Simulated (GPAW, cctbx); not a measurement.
# Bonding in PIr as X-rays see it

Question: by how much does bonding change the X-ray structure factors of PIr, how firmly does DFT give the change, and what does a routine refinement make of it?

The start was made by putting kin elements into a known structure type; the compound need not exist, or be stable, in this form. All numbers below are calculated.

## 1. Find the equilibrium geometry

The density hangs on the geometry, so cell and atoms are relaxed first, with the symmetry held. The cutoff is set higher than for the density because stress converges slowly with plane waves.

Settings: GPAW 26.7.0, PBE, 570 eV, 7×7×7 k-points, Fermi–Dirac width 0.1 eV, BFGS to 0.03 eV/Å.

```text
cell
1.0
     0.000000000    2.509000000    2.509000000
     2.509000000    0.000000000    2.509000000
     2.509000000    2.509000000    0.000000000
Ir P
1 1
Direct
0.000000000 0.000000000 0.000000000
0.500000000 0.500000000 0.500000000
```

```console
$ OMP_NUM_THREADS=1 mpirun -n 4 gpaw python run.py > gpaw.log
```

```text
BFGS:    0      -14.488574        0.940663
BFGS:    1      -14.519192        0.598663
BFGS:    2      -14.538103        0.051711
BFGS:    3      -14.538274        0.002181
cell  3.4865 3.4865 3.4865  60.00 60.00 60.00
volume 29.969 A^3, largest force 0.000 eV/A, largest stress 0.02 GPa
```

After 3 steps the volume has changed by -5.1 % and the energy by -0.050 eV; the largest stress left is 0.02 GPa. It took 11 s on 4 cores of Arm Neoverse V1 (shared host), peak memory 0.68 GiB.

Relaxed structure: Fm-3m (no. 225), a = 4.9307 Å, b = 4.9307 Å, c = 4.9307 Å, α = 90.00°, β = 90.00°, γ = 90.00°.

```
atom  mult.    x  y  z
 Ir1      4    0  0  0
  P1      4  1/2  0  0
```

## 2. Density and charge transfer

X-rays see the whole electron density, so the PAW density is rebuilt with its core regions. Subtracting spherical free atoms from the same code cancels the cores and leaves the deformation density Δρ, the part due to bonding.

Settings: PBE, 450 eV, 8×8×8 k-points, Fermi–Dirac width 0.1 eV; primitive cell of 2 atoms.

```console
$ OMP_NUM_THREADS=1 mpirun -n 4 gpaw python run.py > gpaw.log
```

```text
|iter:   1|       0s |  -14.447358 | +0.42 |       |
|iter:   2|       1s |  -14.466033 | -1.57 | -1.49 |
|iter:   3|       1s |  -14.479753 | -2.34 | -1.54 |
...
|iter:   6|       2s |  -14.495005c| -5.30 | -3.02 |
|iter:   7|       2s |  -14.495008c| -6.55 | -3.60 |
|iter:   8|       2s |  -14.495007c| -7.89c| -4.27c|
```

```text
grid (36, 36, 36)  electrons 92.000  moved by bonding 0.381 e
deformation density beyond 0.5 A of the nuclei: max 0.285, min -0.420 e/A^3
atom        x       y       z   Voronoi charge  moment
Ir1    0.0000  0.0000  0.0000     -0.038       0.00
P 2    0.5000  0.5000  0.5000      0.038       0.00
mean inner potential of superposed free atoms 27.187 V
total magnetic moment 0.000 muB
```

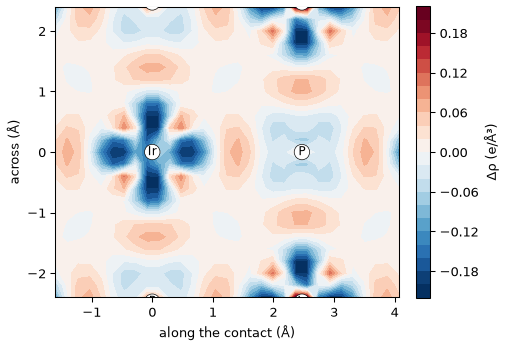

Deformation density in a plane through the shortest contact of the Ir atom at the origin; red gains electrons, blue loses them.

Ir gains most (-0.04 e) and P loses most (+0.04 e), as electronegativity suggests. Such charges fall far short of formal ones, since overlapping free atoms already put density on their neighbours. Along the shortest contact from the Ir atom at the map's origin, Ir–P at 2.47 Å, Δρ is +0.06 e/Å³ at the midpoint and highest, +0.07, 1.35 Å from Ir (points within 0.5 Å of a nucleus left out): a modest build-up. Point values carry grid noise of about 0.01 e/Å³. The run needed 8 iterations, 6.3 s.

## 3. From the density to structure factors

The Fourier components of Δρ, added to those of the free atoms, give the static X-ray structure factors; the Mott–Bethe relation turns them into the Fourier components V of the potential that fast electrons feel.

```text
static structure factors of the conventional cell: F in electrons, V (Mott-Bethe) in volts
   h  k  l      d  |F| table  |F| free   |F| DFT   change   |V| free  |V| DFT  change %
   1  1  1  2.8467   224.689   224.398   224.687    0.289     7.313    7.224     -1.2
   0  2  0  2.4653   300.946   300.751   300.860    0.109    15.629   15.603     -0.2
   0  2  2  1.7433   269.891   269.645   269.214   -0.431    11.429   11.479      0.4
   1  3  1  1.4867   188.503   188.314   188.306   -0.008     5.044    5.045      0.0
   2  2  2  1.4234   249.335   249.122   248.925   -0.198     9.209    9.224      0.2
   0  4  0  1.2327   233.749   233.548   233.385   -0.162     7.812    7.821      0.1
   1  3  3  1.1312   166.639   166.585   166.775    0.190     3.983    3.974     -0.2
   0  4  2  1.1025   221.075   220.885   220.830   -0.055     6.838    6.840      0.0
   2  4  2  1.0065   210.355   210.172   210.279    0.107     6.113    6.109     -0.1
   3  3  3  0.9489   151.716   151.659   151.997    0.338     3.317    3.305     -0.4
   1  5  1  0.9489   151.716   151.659   151.117   -0.542     3.317    3.336      0.6
```

The largest X-ray change is -0.54 e on 151, 0.4 % of |F|. For electrons V goes as (Z − F)/g², so a change of F counts against Z − F, which is small at low angle and wherever the atoms' terms cancel: |V| of 111 moves by -1.2 % (7.31 to 7.22 V) against +0.1 % in |F|. The last three rows still change by up to 0.54 e, so the effect has not died out in this range. The tabulated Hartree–Fock atoms differ from the free DFT atoms by up to 0.29 e, so the choice of reference atom matters too.

## 4. Which functional?

The same geometry is run with other functionals, to see whether the bonding signal is larger than the spread between approximations. Free atoms are LDA for LDA and PBE otherwise. Any other changed setting is in the row's label.

| run | ΔF 151 (e) | ΔF 022 (e) | ΔF 333 (e) | q(Ir) (e) | moved (e) | time |
| --- | --- | --- | --- | --- | --- | --- |
| PBE | -0.542 | -0.431 | +0.338 | -0.038 | 0.381 | 6.3 s |
| LDA | -0.515 | -0.448 | +0.321 | -0.049 | 0.375 | 6 s |
| RPBE | -0.570 | -0.439 | +0.321 | -0.037 | 0.389 | 6.3 s |

At the base's settings ΔF(151) spans -0.570 to -0.515 e, a spread of 10 % of the PBE value; over the three listed reflections the spread is at most 10 %, so sign and size hold across the functionals. Times are from shared hosts.

## 5. Refining ordinary atoms against data with bonding

Routine crystallography fits spherical atoms. To see the bias, intensities are simulated from tabulated atoms plus the DFT change ΔF, so that bonding alone can misfit (1410 reflections of the full sphere, merged to the counts below, to 0.45 Å, 0.5 % proportional noise plus counting noise, assumed isotropic U as listed, Δρ smeared by the mean U) and refined with cctbx over different ranges.

| range | data | R1 | GooF | U Ir1 (true 0.0064) | U P1 (true 0.0115) | largest shift (Å) | Δρ max, min (e/Å³) |
| --- | --- | --- | --- | --- | --- | --- | --- |
| all data | 56 | 0.0014 | 1.20 | 0.0064 | 0.0115 | 0.0000 | 0.21, -0.40 |
| low resolution, d > 0.84 | 12 | 0.0010 | 1.39 | 0.0064 | 0.0115 | 0.0000 | 0.11, -0.12 |
| high order, d < 0.75 | 39 | 0.0016 | 1.10 | 0.0064 | 0.0115 | 0.0000 | 0.15, -0.24 |
| occupancies free, d > 0.7 | 19 | 0.0011 | 1.41 | 0.0064 | 0.0118 | 0.0000 | 0.11, -0.21 |

With all data GooF is 1.20, diluted by the many high-angle data; the misfit shows at low resolution; the top residual peak, near noise level, lies 0.67 Å from Ir and 2.15 Å from P. No U is off by more than 3 s.u. at low resolution. Symmetry fixes every coordinate, so the shifts are zero by construction. With Ir1 held at 1 and the scale free, the other occupancies refine to P1 1.005(0.006), within three s.u. of full.

## 6. Answer

Bonding moves 0.38 e in the primitive cell of PIr and changes the structure factors of the conventional cell in the table above by at most 0.54 e (151, 0.4 %). The shortest bond, Ir–P, has Δρ = +0.06 e/Å³ at its midpoint. At the base's settings ΔF(151) spans -0.570 to -0.515 e, a spread of 10 % of the PBE value; over the three listed reflections the spread is at most 10 %, so sign and size hold across the functionals. With all data GooF is 1.20, diluted by the many high-angle data. Limits: static density, frozen cores, no spin–orbit coupling.

[Outputs are excerpts: Python notices, other lines and further rows are left out; steps that failed or that the build refused (PBEsol, TPSS) are not shown.]

[Logs are printed without paths, hosts, clocks, repeated set-up lines and the standing remarks that a program may print on its own settings, such as how far it seeks lower states.]
